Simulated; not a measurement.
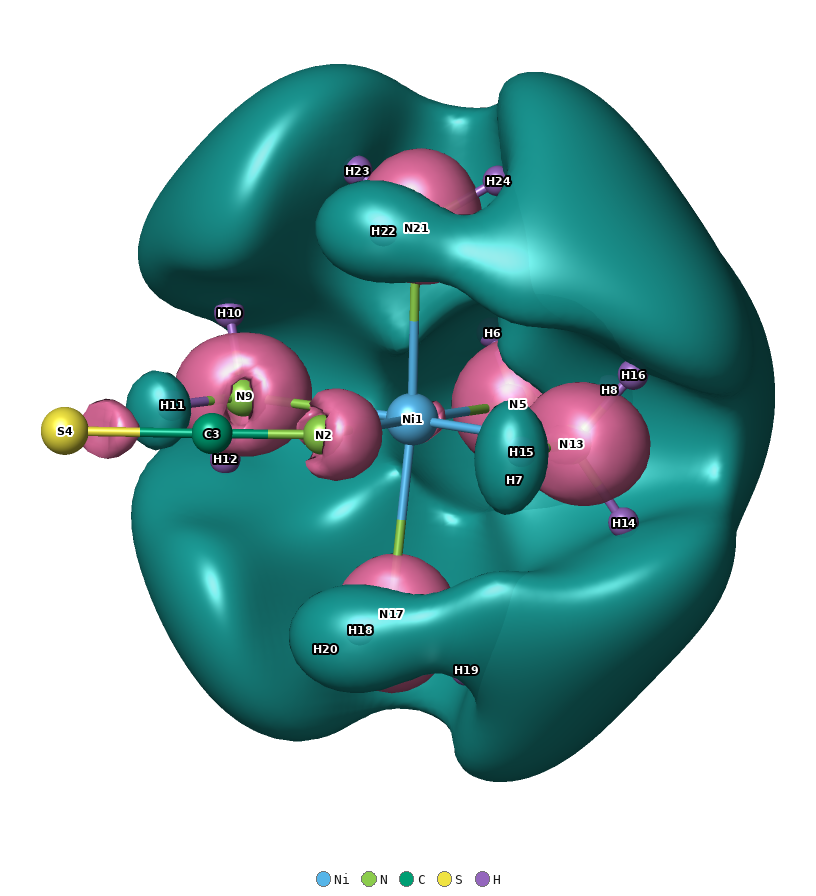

*CH₁₅N₆NiS (charge +1, triplet). One frontier orbital at ±0.05 Å⁻³ᐟ² (teal and pink are the two phases), seen across its widest extent.*

Geometry: PBE-D4/def2-SVP.

Level of theory: UKS PBE0-D4/def2-TZVP.

```yaml
atoms:
  - { symbol: Ni, position_ang: [-0.0940, -0.0095, -0.1210] }
  - { symbol: N, position_ang: [-0.6450, -0.0591, 1.8952] }
  - { symbol: C, position_ang: [0.2114, 0.0074, 2.7499] }
  - { symbol: S, position_ang: [1.4312, 0.1017, 3.8013] }
  - { symbol: N, position_ang: [0.3047, 0.0251, -2.2271] }
  - { symbol: H, position_ang: [1.0411, -0.6296, -2.5304] }
  - { symbol: H, position_ang: [0.6039, 0.9456, -2.5821] }
  - { symbol: H, position_ang: [-0.5213, -0.2216, -2.7922] }
  - { symbol: N, position_ang: [2.0064, 0.0415, 0.3438] }
  - { symbol: H, position_ang: [2.5629, -0.7804, 0.0654] }
  - { symbol: H, position_ang: [2.1031, 0.0880, 1.3825] }
  - { symbol: H, position_ang: [2.5428, 0.8468, -0.0118] }
  - { symbol: N, position_ang: [-2.2424, -0.0536, -0.3834] }
  - { symbol: H, position_ang: [-2.7437, 0.7599, -0.7688] }
  - { symbol: H, position_ang: [-2.4444, -0.0719, 0.6316] }
  - { symbol: H, position_ang: [-2.7099, -0.8772, -0.7895] }
  - { symbol: N, position_ang: [-0.1988, 2.1227, 0.1039] }
  - { symbol: H, position_ang: [-0.6161, 2.1701, 1.0479] }
  - { symbol: H, position_ang: [-0.8003, 2.6919, -0.5097] }
  - { symbol: H, position_ang: [0.6878, 2.6433, 0.1746] }
  - { symbol: N, position_ang: [-0.0993, -2.1477, 0.0380] }
  - { symbol: H, position_ang: [-0.4933, -2.2361, 0.9894] }
  - { symbol: H, position_ang: [0.8068, -2.6372, 0.0721] }
  - { symbol: H, position_ang: [-0.6936, -2.7200, -0.5795] }
```

**Which orbital is it: HOMO (α) or LUMO (α)?**

The LUMO (α), at −4.00 eV. No atom holds more than about 10 % of it (Hirshfeld); by element the shares are H 75 % and N 25 %.

The PBE0-D4/def2-TZVP single point behind this (24 atoms in its input) needed 72 s on 4 threads of Arm Neoverse V1. Launch command: `dft run in.yaml --threads 4 --pin off --events-out ev --progress --plain --max-ram 9574MiB`. The host was shared with other jobs. The program was a development build.
